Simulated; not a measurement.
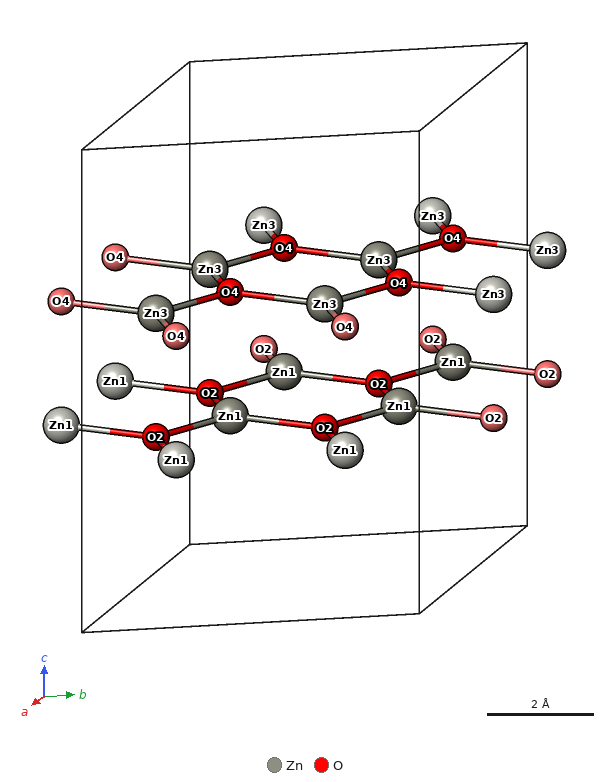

*The structure (ball-and-stick view of the 2 × 2 repeat of the cell, with the vacuum cut short, seen slightly off an axis; neighbours outside the cell are drawn fainter; atoms are numbered from 1 in the order of the input).*

Near neighbours in the crystal (not all of them lie inside the picture): Zn has 3 O at 1.89 Å; O has 3 Zn at 1.89 Å.

## Single-point calculation of ZnO

- system: ZnO (slab, 4 atoms in the cell)
- method: DFT, PBE, dispersion d3bj, plane waves, PAW, no spin polarisation

Figures and captions count atoms from 1; the log counts them from 0 in places.

## Output
```
Engine: dft, x86_64-unknown-linux-gnu
Pseudopotentials: kind: paw
Pseudopotential: Zn, paw, valence charge 12, recommended cutoff 420 eV (normal), Zn.paw
Pseudopotential: O, paw, valence charge 6, recommended cutoff 420 eV (normal), O.paw
Functional definition: PBE
  parameter kappa = 0.804
  parameter beta = 0.06672455060314922
  exchange = pbe_x(kappa = kappa, mu = beta*pi^2/3)
  correlation = pbe_c(beta = beta)
Crystal: 4 atoms, lattice volume = 302.056 Å³
Basis set: ecut = 420 eV, 6049 PW (Γ), exchange–correlation on 80×80×768 points (8 copies of the dense FFT grid, shifted against one another)
Bands: 22, of which v1, the nominal top of the filled ones, is band 18 counted from 1 (17 counted from 0)
Symmetry: 12 space group operations
Space group: P-3m1 (ITA 164), of the structure as read, at distance tolerance 6.7e-5 Å
k-points: 19 of 144
Non-local potential: Zn, projectors of the file, l = 0: 2, l = 1: 2, l = 2: 3, l = 3: 1
Non-local potential: O, projectors of the file, l = 0: 2, l = 1: 2, l = 2: 1
PAW form: soft (Blöchl's): semilocal exchange-correlation on the pseudo side does not see the compensation charge
PAW one-centre angular grid: Zn, 590 points (default); XC on 64 Gauss nodes
PAW one-centre angular grid: O, 110 points (default); XC on 64 Gauss nodes
Initial density: superposition of atomic densities (neutral atoms: chi_scale 0, normalization atom), corrected by the library's trained network
Initial wavefunctions: pseudopotential atomic-orbital guess
Functional: x = pbe(κ = 0.804, μ = 0.2195149727645171), c = pbe(β = 0.06672455060314922)
SCF iter   1: F=—  HF=-7773.604993 eV  |F-HF|=—  |Δ(HF+E_count)|=         —  Δρ=1.97e-3  dr2=1.15e-2  ethr=1.77e-3  ⟨swp⟩=12.0  Hψ=3201  notcnv=0
preconditioner: auto → Resta (q_TF=auto, 1.914 Å⁻¹)  ε∞=2.2  [insulator: Δε(μ)=1.503 eV  Ē_g=11.624 eV  σ=0.020 eV  W_gap=1.00  n_scr=18 (ndim 8)  ℏωp=12.8 eV  f_vac=0.812  D(μ)=0.00/eV (n_scr^D=0)  ε∞_Penn≈2.2  vacuum switching on, ρ_ref=9.8e-3 e/Å³]
SCF iter   2: F=—  HF=-7773.604415 eV  |F-HF|=—  |Δ(HF+E_count)|=   5.78e-4  Δρ=5.51e-4  dr2=6.09e-4  ethr=3.18e-5  ⟨swp⟩=5.4  Hψ=1439  notcnv=0
SCF iter   3: F=—  HF=-7773.604704 eV  |F-HF|=—  |Δ(HF+E_count)|=   2.89e-4  Δρ=3.63e-4  dr2=2.34e-4  ethr=1.69e-6  ⟨swp⟩=3.0  Hψ=959  notcnv=0
SCF iter   4: F=—  HF=-7773.604892 eV  |F-HF|=—  |Δ(HF+E_count)|=   1.88e-4  Δρ=8.99e-5  dr2=1.70e-5  ethr=6.50e-7  ⟨swp⟩=3.8  Hψ=1034  notcnv=0
SCF iter   5: F=—  HF=-7773.604872 eV  |F-HF|=—  |Δ(HF+E_count)|=   2.01e-5  Δρ=5.93e-5  dr2=8.41e-6  ethr=4.72e-8  ⟨swp⟩=2.9  Hψ=997  notcnv=0
SCF iter   6: F=—  HF=-7773.604872 eV  |F-HF|=—  |Δ(HF+E_count)|=   3.81e-7  Δρ=1.32e-5  dr2=4.97e-7  ethr=2.34e-8  ⟨swp⟩=2.7  Hψ=901  notcnv=0
SCF iter   7: F=-7773.604873 eV  HF=-7773.604873 eV  |F-HF|=5.10e-10  |Δ(HF+E_count)|=   1.11e-6  Δρ=3.25e-6  dr2=1.97e-8  ethr=2.78e-10  ⟨swp⟩=13.2  Hψ=2846  notcnv=0
SCF 1 converged in 7 iterations: F = -7773.604873 eV  dr2 = 1.97e-8
  greatest PAW one-centre occupation: 0.987 electrons in one spin orbital (limit 2), on the Zn atom at site 2 (counted from 0), in its partial waves of l = 2
```

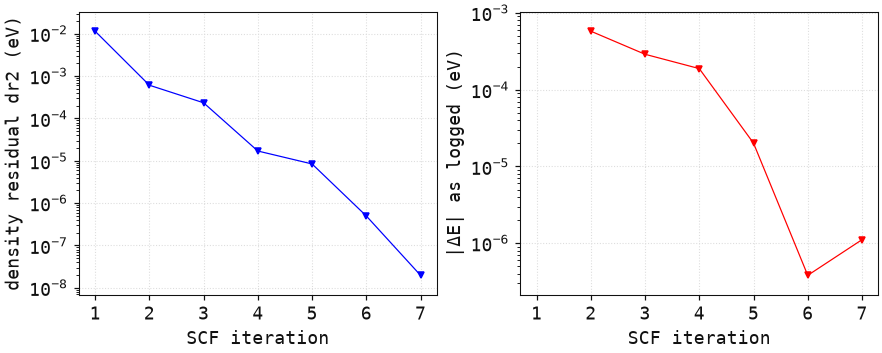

*Convergence of the self-consistent field: density residual dr2 and size of the energy change against the SCF iteration.*

The residual falls at every step.

```
SCF converged after 7 iterations
Free energy (F): -7773.604873 eV
Harris-Foulkes:  -7773.604873 eV  (|F-HF|=5.10e-10)
Internal energy: -7773.604873 eV  (E = F + TS)
E sigma→0 (E₀):  -7773.604873 eV
Fermi energy:    -4.529959 eV
--- Per-component energies (eV) ---
  E_band       = -389.105865
  E_kinetic    = 611.700317
  E_local      = -88713.200028  (includes V_loc(G=0)·N_el)
  E_nonlocal   = 1333.656552
  E_hartree    = 43772.081376
  E_xc         = -419.967638
  E_vxc        = -289.728443  (∫ρ·V_xc dr)
  E_paw        = -3978.448025  (= ΣΔE_a)
  E_vpaw       = -875.710176  (= ΣTr[D̂ρ^β])
  E_aug_tail   = 0.000008  (compensation charges beyond the density's cutoff)
  E_ewald      = 39621.142931
  E_disp       = -0.570367  (pairwise vdW)
  E_smearing   = -0.000000  (= −TS)
  E_closure    = 0.000000  (closes the sum)
  Σ components = -7773.604873   (vs F -7773.604873, Δ=0.00e0)
--- Forces (eV/Å), atoms counted from 1 ---
  atom   1  Zn    -0.00000000     0.00000000    -0.00334150
  atom   2  O     -0.00000000     0.00000000    -0.00467714
  atom   3  Zn     0.00000000    -0.00000000     0.00334150
  atom   4  O      0.00000000    -0.00000000     0.00467714
  max |Σ_I F_I| component: 1.06e-16 eV/Å
--- 2D stress c σ (N/m, compression-positive) ---
        4.158053       0.000000       0.000000
        0.000000       4.158053       0.000000
        0.000000       0.000000       0.000000
  P = ½ c Tr σ = 4.1581 N/m
--- Band table (eV; the first three rows and the last of 19) ---
  k-point 0: bands = ["-23.2818", "-22.8385", "-11.5180", "-11.5180", "-11.5037", "-11.5037", "-10.3688", "-10.0462", "-10.0462", "-10.0110", "-9.8762", "-9.8762", "-9.0442", "-6.9254", "-5.4888", "-5.4888", "-5.2584", "-5.2584", "-3.8017", "-2.0308", "-0.2593", "-0.0318"]
  k-point 1: bands = ["-23.2442", "-22.8131", "-11.5396", "-11.5211", "-11.4754", "-11.4520", "-10.4190", "-10.1754", "-10.0535", "-9.9141", "-9.8969", "-9.8748", "-8.8754", "-6.9179", "-5.7168", "-5.6490", "-5.6179", "-5.3700", "-3.3684", "-1.8328 (-1.8328°)", "-0.1417", "0.1199"]
  k-point 2: bands = ["-23.1389", "-22.7441", "-11.6015", "-11.5372", "-11.3465", "-11.3087", "-10.5375", "-10.3305", "-10.0726", "-9.9281", "-9.8718", "-9.8081", "-8.4970", "-7.0445", "-6.3850", "-6.0837", "-5.9679", "-5.6769", "-2.5450", "-1.3635 (-1.3635°)", "0.1941", "0.5554"]
  k-point 18: bands = ["-22.5082", "-22.5082", "-11.0522", "-11.0522", "-10.7422", "-10.7422", "-10.3643", "-10.2543", "-10.2462", "-9.9686", "-9.5756", "-9.3834", "-9.3834", "-8.9071", "-8.9071", "-8.6621", "-6.2503", "-6.2503", "2.0582", "2.0582", "2.8234", "2.8234"]
  ° read free of the cell's end (the report's vacuum.weakly_bound_levels)
```

This output came from the following input.

## Input file
```yaml
crystal:
  lattice:
    - [3.2709157663, 0.0, 0.0]
    - [-1.6354578832, 2.8326961472, 0.0]
    - [0.0, 0.0, 32.6]
  atoms:
    - { symbol: Zn, position: [0.3333333333, 0.6666666667, 0.4636943467] }
    - { symbol: O, position: [0.6666666667, 0.3333333333, 0.4615773543] }
    - { symbol: Zn, position: [0.6666666667, 0.3333333333, 0.5363056533] }
    - { symbol: O, position: [0.3333333333, 0.6666666667, 0.5384226457] }
  periodic: [true, true, false]
basis:
  ecutwfc: 420
  ecutrho_ratio: 12
kpoints:
  mp_grid: { grid: [12, 12, 1] }
hamiltonian:
  xc: pbe
  dispersion: d3bj
scf:
  occupations: { method: gaussian, width: 0.02 }
output:
  forces: true
  eigenvalues: true
  stress: true
```

Run as:
```bash
dft run input.yaml --threads 1 --pin off --max-ram 2560MiB --backend cpu --events-out ev --progress --plain --runs-dir out
```

## Key numbers

```csv
quantity,value
outcome,converged
electrons treated,36
free energy,−7773.6049 eV
Fermi energy,−4.530 eV
gap on the k-point mesh,1.46 eV
largest force (length of the vector),0.005 eV/Å
hardware,"1 thread of Intel Xeon @ 2.50GHz (Skylake/Cascade Lake), 189 GiB of memory available, shared host"
wall time,32 s
peak memory,1 GiB
```

## Notes

Settings chosen away from the usual ones: basis.ecutrho_ratio set to 12.
